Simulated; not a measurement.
**CH$_{2}$F$_{2}$Si: a changed input and its effect**

System: CH$_{2}$F$_{2}$Si, SMILES FC=[SiH]F.
Method of run A: RKS PBE-D4/def2-TZVPP.

The geometry comes from this level: PBE0-D4/def2-TZVP. Text and figures count atoms from 1; the logs count them from 0 in places.

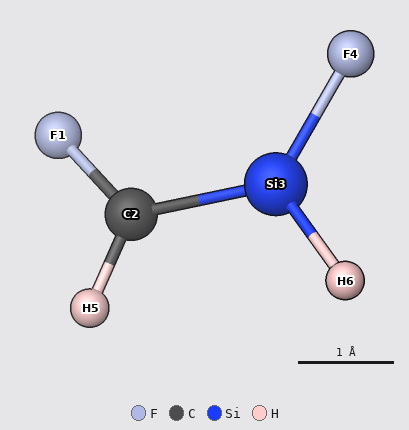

Figure 1. The structure (ball-and-stick view, seen at a tilt; atoms are numbered from 1 in the order of the input).

### The input, run A
```yaml
crystal:
  periodic: [false, false, false]
  atoms:
    - {symbol: F, position_ang: [1.129808, -1.413100, -0.899216]}
    - {symbol: C, position_ang: [0.744810, -0.195666, -0.486215]}
    - {symbol: Si, position_ang: [-0.635812, 0.214358, 0.421965]}
    - {symbol: F, position_ang: [-1.730441, -0.805164, 0.947134]}
    - {symbol: H, position_ang: [1.422327, 0.600555, -0.787294]}
    - {symbol: H, position_ang: [-0.930701, 1.599007, 0.803616]}
basis:
  gaussian: {orbitals: def2-TZVPP}
hamiltonian: {xc: pbe, dispersion: d4}
```

Command:
```bash
dft run in.yaml --threads 2 --pin off --events-out ev --progress --plain --max-ram 4352MiB
```

Hardware: 2 threads of Arm Neoverse V1, 95 GiB of memory available, shared host.

### Output (run A)
```
Functional definition: PBE
  parameter kappa = 0.804
  parameter beta = 0.06672455060314922
  exchange = pbe_x(kappa = kappa, mu = beta*pi^2/3)
  correlation = pbe_c(beta = beta)
898 factors; their error is unknown
mean field evaluation 1: about -14364.2733 eV, gradient 6.2e1 eV
mean field evaluation 2: about -14336.0403 eV, gradient 1.1e2 eV
mean field evaluation 4: about -14372.2778 eV, gradient 1.8e1 eV
mean field evaluation 8: about -14372.8819 eV, gradient 1.3e-1 eV
mean field evaluation 16: about -14372.8612 eV, gradient 8.5e-5 eV
mean field -14372.86123078 eV, -528.1929079561 hartree, gradient 2.1e-5 eV, S^2 0.000000; 0 other end points of the search recorded, 0 dependent functions left out
reference -14372.86126531 eV, -528.1929092247 hartree; 20, 20 occupied and 143, 143 virtual orbitals, 898 factors
Total energy: -14372.95855135 eV, -528.1964844210 hartree
```

The input of run B differs as follows (lines with − go, lines with + come):
```diff
-    - {symbol: F, position_ang: [1.129808, -1.413100, -0.899216]}
-    - {symbol: C, position_ang: [0.744810, -0.195666, -0.486215]}
-    - {symbol: Si, position_ang: [-0.635812, 0.214358, 0.421965]}
-    - {symbol: F, position_ang: [-1.730441, -0.805164, 0.947134]}
-    - {symbol: H, position_ang: [1.422327, 0.600555, -0.787294]}
-    - {symbol: H, position_ang: [-0.930701, 1.599007, 0.803616]}
+    - {symbol: F, position_ang: [1.179037, -1.650042, -0.963995]}
+    - {symbol: C, position_ang: [-0.645120, 0.167468, 0.421345]}
+    - {symbol: Si, position_ang: [0.746560, -0.201098, -0.487800]}
+    - {symbol: F, position_ang: [-1.582283, -0.679775, 0.874069]}
+    - {symbol: H, position_ang: [1.690957, 0.834451, -0.918617]}
+    - {symbol: H, position_ang: [-0.832580, 1.205874, 0.686126]}
```

What does this change do to the results?

The energy is the same within 0.01 kcal/mol.

### Output (run B)
```
Functional definition: PBE
  parameter kappa = 0.804
  parameter beta = 0.06672455060314922
  exchange = pbe_x(kappa = kappa, mu = beta*pi^2/3)
  correlation = pbe_c(beta = beta)
898 factors; their error is unknown
mean field evaluation 1: about -14364.2756 eV, gradient 6.2e1 eV
mean field evaluation 2: about -14336.0558 eV, gradient 1.1e2 eV
mean field evaluation 4: about -14372.2777 eV, gradient 1.8e1 eV
mean field evaluation 8: about -14372.8818 eV, gradient 1.3e-1 eV
mean field evaluation 16: about -14372.8611 eV, gradient 8.5e-5 eV
mean field -14372.86113424 eV, -528.1929044082 hartree, gradient 2.1e-5 eV, S^2 0.000000; 0 other end points of the search recorded, 0 dependent functions left out
reference -14372.86116875 eV, -528.1929056765 hartree; 20, 20 occupied and 143, 143 virtual orbitals, 898 factors
Total energy: -14372.95846122 eV, -528.1964811088 hartree
```

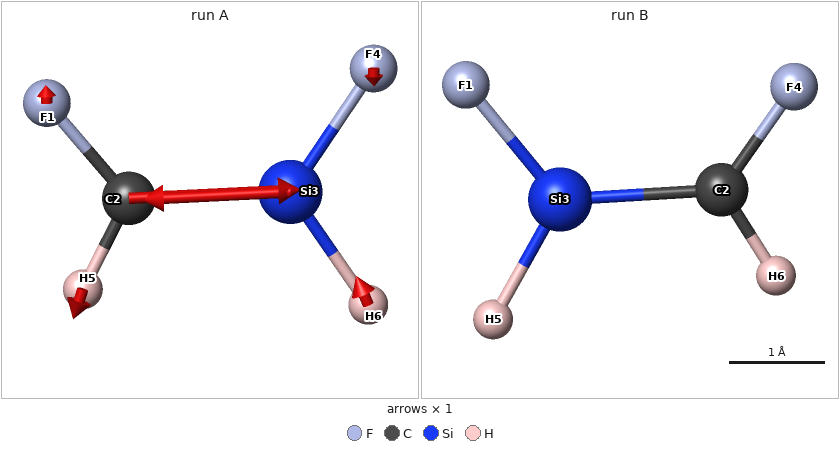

Figure 2. The two input geometries at one scale (ball-and-stick view, seen at a tilt). The red arrows on the first give the shifts of the atoms after the best rigid fit, at true length. The atom that moves furthest after the best rigid fit is C2 (1.82 Å). By element the largest moves are C 1.82 Å, Si 1.58 Å, H 0.34 Å, F 0.20 Å. Among the contacts that change: C2–H5 1.088 → 2.774 Å, C2–H6 2.773 → 1.088 Å, C2–F4 2.925 → 1.342 Å, F1–C2 1.342 → 2.924 Å.

### The two runs side by side

```tsv
quantity	run A	run B
outcome	converged	converged
total energy (hartree)	−528.196484	−528.196481
basis functions	163	163
wall time (shared host)	1.7 s	1.6 s
```
